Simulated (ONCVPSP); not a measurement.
# Hg, ONCV: a sweep of the dvloc0

Aim: generate and test one potential in full, then change the dvloc0 and see what happens to hardness, ghosts and transferability.

Program: ONCVPSP 4.0.1. Reference atom: LDA (Perdew-Wang 92), scalar-relativistic, spherical and spin-unpolarised. All values are calculated.

4 further runs of the same task are left out: 1 that didn't finish, 3 set aside as unsound or not needed.

## Step 1: Starting point

The settings as typed:

* element: mercury (Hg, Z = 80)
* type: optimised norm-conserving Vanderbilt (ONCV)
* frozen core: [Kr] 4d10 4f14
* valence charge: 20
* reference configuration: 5s2 5p6 5d10 6s2
* partial waves: 5s+6s: rc 1.55 bohr, ncon 3, nbas 7, qcut 9.8 1/bohr, 2 projectors; 5p: rc 1.10 bohr, ncon 4, nbas 9, qcut 7.2 1/bohr, 2 projectors, debl 2.5 Ha; 5d: rc 1.25 bohr, ncon 5, nbas 8, qcut 8 1/bohr, 2 projectors, debl 3 Ha
* local potential: polynomial inside 0.75 bohr (lpopt 5, dvloc0 6 Ha)
* core correction: Teter function, fcfact 4.75, rcfact 1.15

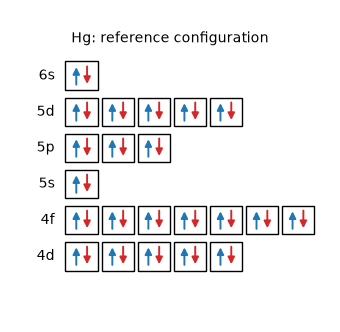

The outer shells as boxes. The arrows follow Hund's rule for the drawing; the calculation itself is spin-unpolarised.

An earlier all-electron run gives the scale for the radii.

All-electron outer shells of the reference configuration (LDA (PZ), scalar-relativistic, ld1.x):

```
shell  level (eV)  outermost node (bohr)  outermost maximum (bohr)
   5s     -118.56                   0.47                      0.82
   4f      -96.34                      –                      0.37
   5p      -66.76                   0.51                      0.92
   5d      -10.07                   0.55                      1.17
   6s       -7.13                   1.08                      2.21
   6p       -1.19                   1.27                      3.26
```

## Step 2: Generation of the first potential

Hg.dat reads:

```
# ATOM AND REFERENCE CONFIGURATION
# atsym  z   nc   nv     iexc    psfile
  Hg 80.00   10    4  -001012      upf
#
#   n    l    f
    1    0    2.00
    2    0    2.00
    2    1    6.00
    3    0    2.00
    3    1    6.00
    3    2   10.00
    4    0    2.00
    4    1    6.00
    4    2   10.00
    4    3   14.00
    5    0    2.00
    5    1    6.00
    5    2   10.00
    6    0    2.00
#
# PSEUDOPOTENTIAL AND OPTIMIZATION
# lmax
    2
#
#   l,   rc,      ep,       ncon, nbas, qcut
    0    1.55    0.00    3    7    9.80
    1    1.10    0.00    4    9    7.20
    2    1.25    0.00    5    8    8.00
#
# LOCAL POTENTIAL
# lloc, lpopt,  rc(5),   dvloc0
    4    5    0.75    6.00
#
# VANDERBILT-KLEINMAN-BYLANDER PROJECTORs
# l, nproj, debl
    0    2    0.90
    1    2    2.50
    2    2    3.00
#
# MODEL CORE CHARGE
# icmod, fcfact, rcfact
    3    4.75    1.15
#
# LOG DERIVATIVE ANALYSIS
# epsh1, epsh2, depsh
   -6.00    5.00    0.04
#
# OUTPUT GRID
# rlmax, drl
    6.00    0.01
#
# TEST CONFIGURATIONS
# ncnf
    4
# nvcnf
#   n    l    f
    4
    5    0    2.00
    5    1    6.00
    5    2   10.00
    6    0    1.00
#
    4
    5    0    2.00
    5    1    6.00
    5    2   10.00
    6    0    0.00
#
    4
    5    0    2.00
    5    1    6.00
    5    2    9.00
    6    0    0.00
#
    5
    5    0    2.00
    5    1    6.00
    5    2    9.00
    6    0    2.00
    6    1    1.00
#
```

Run with:

```
oncvpsp.x < Hg.dat > Hg.out
```

The output, Hg.out (without the consistency checks and plot data):

```text
ONCVPSP  (Optimized Norm-Conservinng Vanderbilt PSeudopotential)
scalar-relativistic version 4.0.1

#   n    l    f        energy (Ha)
    1    0    2.00    -3.0546716E+03
    2    0    2.00    -5.4143190E+02
    2    1    6.00    -4.6700624E+02
    3    0    2.00    -1.2847081E+02
    3    1    6.00    -1.0697439E+02
    3    2   10.00    -8.4338573E+01
    4    0    2.00    -2.8221528E+01
    4    1    6.00    -2.1172902E+01
    4    2   10.00    -1.2813850E+01
    4    3   14.00    -3.5398790E+00
    5    0    2.00    -4.3569576E+00
    5    1    6.00    -2.4534040E+00
    5    2   10.00    -3.7003106E-01
    6    0    2.00    -2.6195933E-01

Reference configufation results
  iterations    27
  all-electron total energy (Ha)   -1.96119756D+04

Begin loop to  construct optimized pseudo wave functions
and semi-local pseudopoentials for all angular momenta

Calculating optimized projector #   1

 for l=   0

    Fraction of norm inside rc  0.973497
    Optimizing pswf for qcut=   9.80 a_B^-1,  ecut=  48.04 Ha
    Residual kinetic energy error=  8.91D-08 Ha

    Energy error per electron        Cutoff
         Ha          eV             Ha
         0.01000     0.27211       24.93
         0.00100     0.02721       31.40
         0.00010     0.00272       36.58
         0.00001     0.00027       41.02

Calculating optimized projector #   2

 for l=   0

    Fraction of norm inside rc  0.087150
    Optimizing pswf for qcut=   9.80 a_B^-1,  ecut=  48.04 Ha
    Residual kinetic energy error=  4.00D-08 Ha

    Energy error per electron        Cutoff
         Ha          eV             Ha
         0.01000     0.27211       20.25
         0.00100     0.02721       28.29
         0.00010     0.00272       34.54
         0.00001     0.00027       39.40

   Wellstate for l =  1  n =  6
     eigenvalue =   0.0466
     asymptotic potential =   0.5466
     half-point radius =  5.6769

Calculating optimized projector #   1

 for l=   1

    Fraction of norm inside rc  0.615121
    Optimizing pswf for qcut=   7.20 a_B^-1,  ecut=  25.89 Ha
    Residual kinetic energy error=  1.22D-02 Ha

    Energy error per electron        Cutoff
         Ha          eV             Ha
         0.01000     0.27211       27.46
         0.00100     0.02721      189.34
         0.00010     0.00272      228.86
         0.00001     0.00027      299.52

Calculating optimized projector #   2

 for l=   1

    Fraction of norm inside rc  0.033153
    Optimizing pswf for qcut=   7.20 a_B^-1,  ecut=  25.89 Ha
    Residual kinetic energy error=  1.46D-03 Ha

    Energy error per electron        Cutoff
         Ha          eV             Ha
         0.01000     0.27211        9.99
         0.00100     0.02721       27.91
         0.00010     0.00272       94.13
         0.00001     0.00027      273.10

   Wellstate for l =  2  n =  7
     eigenvalue =   2.6300
     asymptotic potential =   3.1300
     half-point radius =  3.3605

Calculating optimized projector #   1

 for l=   2

    Fraction of norm inside rc  0.401146
    Optimizing pswf for qcut=   8.02 a_B^-1,  ecut=  32.13 Ha
    Residual kinetic energy error=  3.86D-04 Ha

    Energy error per electron        Cutoff
         Ha          eV             Ha
         0.01000     0.27211       16.71
         0.00100     0.02721       21.56
         0.00010     0.00272       66.18
         0.00001     0.00027      128.72

Calculating optimized projector #   2

 for l=   2

    Fraction of norm inside rc  0.071809
    Optimizing pswf for qcut=   8.02 a_B^-1,  ecut=  32.13 Ha
    Residual kinetic energy error=  6.05D-04 Ha

    Energy error per electron        Cutoff
         Ha          eV             Ha
         0.01000     0.27211       16.82
         0.00100     0.02721       23.22
         0.00010     0.00272      160.89
         0.00001     0.00027      190.30

Construct Vanderbilt / Kleinmman-Bylander projectors

B matrix Hermiticity error, ll=   0
   1   2    7.9023E-04

  Orthonormal projector coefficients  2.6034E+01  2.6822E+00

B matrix Hermiticity error, ll=   1
   1   2    3.6151E-04

  Orthonormal projector coefficients  2.4181E+01  6.6946E+00

B matrix Hermiticity error, ll=   2
   1   2   -4.2065E-04

  Orthonormal projector coefficients  1.4119E+01  3.5384E+00

Model core correction analysis
  based on d2Exc/dn_idn_j

d2excae - all-electron derivatives

   -2.701805D-02   -2.370129D-02   -1.324509D-02   -1.847084D-03
   -2.370132D-02   -2.316506D-02   -1.568669D-02   -2.743669D-03
   -1.324516D-02   -1.568673D-02   -1.645170D-02   -8.915667D-03
   -1.847088D-03   -2.743630D-03   -8.914870D-03   -2.167169D-02

d2excps - pseudofunction derivatives with no core correction

   -4.591207D-02   -3.482783D-02   -1.732239D-02   -3.429078D-03
   -3.482874D-02   -3.094742D-02   -1.904151D-02   -3.573476D-03
   -1.732283D-02   -1.904167D-02   -1.805787D-02   -9.194073D-03
   -3.429318D-03   -3.573470D-03   -9.193278D-03   -2.182268D-02

rms 2nd derivative error    6.754958E-03

rmatch, rhocmatch    0.7679   22.3058

Teter function model core charge with specified parameters

d2excps - pseudofunction derivatives with core correction

   -3.294835D-02   -2.785978D-02   -1.519875D-02   -2.341494D-03
   -2.785986D-02   -2.681451D-02   -1.764321D-02   -3.032193D-03
   -1.519887D-02   -1.764329D-02   -1.753051D-02   -9.046248D-03
   -2.341515D-03   -3.032160D-03   -9.045452D-03   -2.172555D-02

rms 2nd derivative error    2.502741E-03

Pseudoatom total energy -154.988198

Diagnostic tests using Vanderbilt-Kleinman-Bylander pseudopotentials
  1 or more projectors used as specified by nproj input data

   l    rcore       rmatch      e in        delta e   norm test  slope test

   0   1.5555572   1.6027872  -4.3569576   0.0000218   1.0003997   1.0003768
   0   1.5555572   1.6027872  -0.2619593   0.0000082   1.0000542   1.0000288

   1   1.1061170   1.1397011  -2.4534040  -0.0000522   1.0002405   1.0002905
   1   1.1061170   1.1397011   0.0465960  -0.0000075   1.0006315   1.0006315

   2   1.2541765   1.2922560  -0.3700311   0.0000135   1.0001275   1.0001660
   2   1.2541765   1.2922560   2.6299689   0.0000180   1.0005701   1.0005701

 Testing for bound ghosts
   n   l    E NL Schr. Eq   E Basis Diag.   E Cutoff

       0                       -7.010437     79.04  WARNING - GHOST(-)
   1   0       -4.356936       -4.356901     79.04
   2   0       -0.261951       -0.219357     79.04

   2   1       -2.453456       -2.452913    322.68

   3   2       -0.370018       -0.355921    218.42

 Testing for highly-localized positive-energy ghosts
       l    <radius>/rc     E Basis Diag.   E Cutoff

       1        0.537005        9.185938    322.68  WARNING - GHOST(+)

Test configuration 0

   n   l     f        eae           eps        diff
   1   0  2.0000-3054.67156218
   2   0  2.0000 -541.43189862
   2   1  6.0000 -467.00624310
   3   0  2.0000 -128.47080521
   3   1  6.0000 -106.97438970
   3   2 10.0000  -84.33857307
   4   0  2.0000  -28.22152805
   4   1  6.0000  -21.17290155
   4   2 10.0000  -12.81385041
   4   3 14.0000   -3.53987902
   5   0  2.0000   -4.35695756   -4.35693576    2.18D-05
   5   1  6.0000   -2.45340400   -2.45345619   -5.22D-05
   5   2 10.0000   -0.37003106   -0.37001754    1.35D-05
   6   0  2.0000   -0.26195933   -0.26195114    8.19D-06

    Total energies and differences
      AE_ref= -1.96119756D+04  AE_tst= -1.96119756D+04  dif=  0.00D+00
      PS_ref= -1.54988198D+02  PS_tst= -1.54988198D+02  dif=  1.99D-13
      PSP excitation error= -1.99D-13

Test configuration 1

   n   l     f        eae           eps        diff
   1   0  2.0000-3055.00804545
   2   0  2.0000 -541.76580025
   2   1  6.0000 -467.34020724
   3   0  2.0000 -128.80530309
   3   1  6.0000 -107.30889045
   3   2 10.0000  -84.67283113
   4   0  2.0000  -28.55639903
   4   1  6.0000  -21.50777656
   4   2 10.0000  -13.14866317
   4   3 14.0000   -3.87474661
   5   0  2.0000   -4.69270990   -4.69353851   -8.29D-04
   5   1  6.0000   -2.79002318   -2.79038874   -3.66D-04
   5   2 10.0000   -0.70199041   -0.70194672    4.37D-05
   6   0  1.0000   -0.55511211   -0.55516191   -4.98D-05

    Total energies and differences
      AE_ref= -1.96119756D+04  AE_tst= -1.96115699D+04  dif=  4.06D-01
      PS_ref= -1.54988198D+02  PS_tst= -1.54582269D+02  dif=  4.06D-01
      PSP excitation error= -1.55D-04

Test configuration 2

   n   l     f        eae           eps        diff
   1   0  2.0000-3055.38486411
   2   0  2.0000 -542.13905344
   2   1  6.0000 -467.71355430
   3   0  2.0000 -129.17906938
   3   1  6.0000 -107.68265938
   3   2 10.0000  -85.04631314
   4   0  2.0000  -28.93044585
   4   1  6.0000  -21.88180227
   4   2 10.0000  -13.52257594
   4   3 14.0000   -4.24864339
   5   0  2.0000   -5.06676607   -5.06889161   -2.13D-03
   5   1  6.0000   -3.16446671   -3.16533662   -8.70D-04
   5   2 10.0000   -1.06849003   -1.06844630    4.37D-05

    Total energies and differences
      AE_ref= -1.96119756D+04  AE_tst= -1.96108573D+04  dif=  1.12D+00
      PS_ref= -1.54988198D+02  PS_tst= -1.53869325D+02  dif=  1.12D+00
      PSP excitation error= -5.06D-04

Test configuration 3

   n   l     f        eae           eps        diff
   1   0  2.0000-3055.94981897
   2   0  2.0000 -542.70578157
   2   1  6.0000 -468.28026778
   3   0  2.0000 -129.74322946
   3   1  6.0000 -108.24680578
   3   2 10.0000  -85.61096691
   4   0  2.0000  -29.49285287
   4   1  6.0000  -22.44402876
   4   2 10.0000  -14.08465367
   4   3 14.0000   -4.80992667
   5   0  2.0000   -5.61806185   -5.62042762   -2.37D-03
   5   1  6.0000   -3.70635107   -3.70732019   -9.69D-04
   5   2  9.0000   -1.57162950   -1.57162002    9.48D-06

    Total energies and differences
      AE_ref= -1.96119756D+04  AE_tst= -1.96095410D+04  dif=  2.43D+00
      PS_ref= -1.54988198D+02  PS_tst= -1.52552783D+02  dif=  2.44D+00
      PSP excitation error= -8.11D-04

Test configuration 4

   n   l     f        eae           eps        diff
   1   0  2.0000-3054.87609444
   2   0  2.0000 -541.64045472
   2   1  6.0000 -467.21463195
   3   0  2.0000 -128.67777946
   3   1  6.0000 -107.18134215
   3   2 10.0000  -84.54603093
   4   0  2.0000  -28.42748108
   4   1  6.0000  -21.37877410
   4   2 10.0000  -13.01972924
   4   3 14.0000   -3.74528977
   5   0  2.0000   -4.55588546   -4.55529130    5.94D-04
   5   1  6.0000   -2.64513099   -2.64498875    1.42D-04
   5   2  9.0000   -0.53125361   -0.53129387   -4.03D-05
   6   0  2.0000   -0.35059007   -0.35053518    5.49D-05
   6   1  1.0000   -0.09485900   -0.09485626    2.74D-06

    Total energies and differences
      AE_ref= -1.96119756D+04  AE_tst= -1.96115948D+04  dif=  3.81D-01
      PS_ref= -1.54988198D+02  PS_tst= -1.54607319D+02  dif=  3.81D-01
      PSP excitation error= -2.16D-05
```

Wall time 3.9 s (1 thread, shared host).

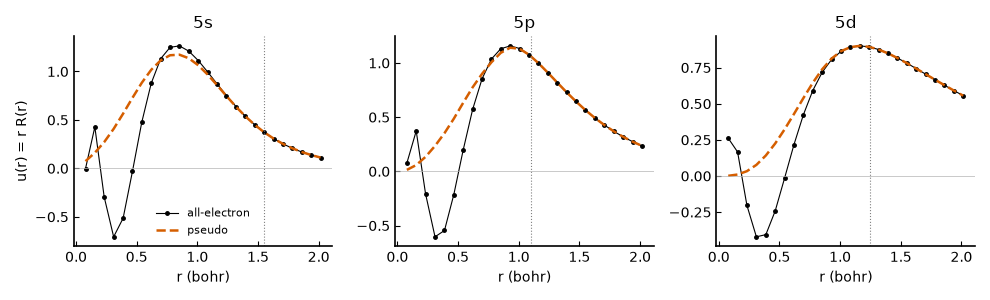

Bound waves of the atom and their pseudo partners (5s, 5p, 5d), with the matching radii dotted. The curves join 26 sampled radii, too few to resolve the innermost nodes.

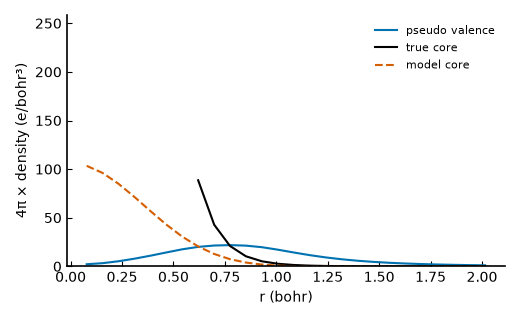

Valence density, true core and model core. The true core is left out near the nucleus, where the program caps it.

## Step 3: The configuration tests of the same run

The tests as a table, with energies relative to 5s2 5p6 5d10 6s2.

| valence configuration | charge | ΔE all-electron (eV) | error AE − PS (meV) |
| --- | --- | --- | --- |
| 5s2 5p6 5d10 6s1 | +1 | 11.042 | -4.2 |
| 5s2 5p6 5d10 6s0 | +2 | 30.432 | -14 |
| 5s2 5p6 5d9 6s0 | +3 | 66.249 | -22 |
| 5s2 5p6 5d9 6s2 6p1 | 0 | 10.364 | -0.6 |

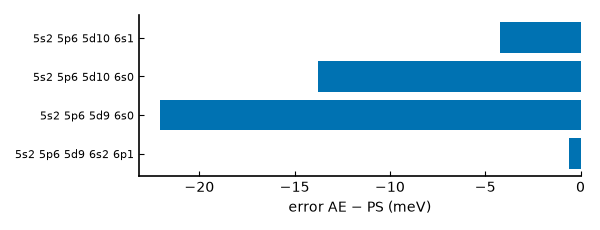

Error of the potential in each test configuration.

(Part 1 of 3 ends here.)
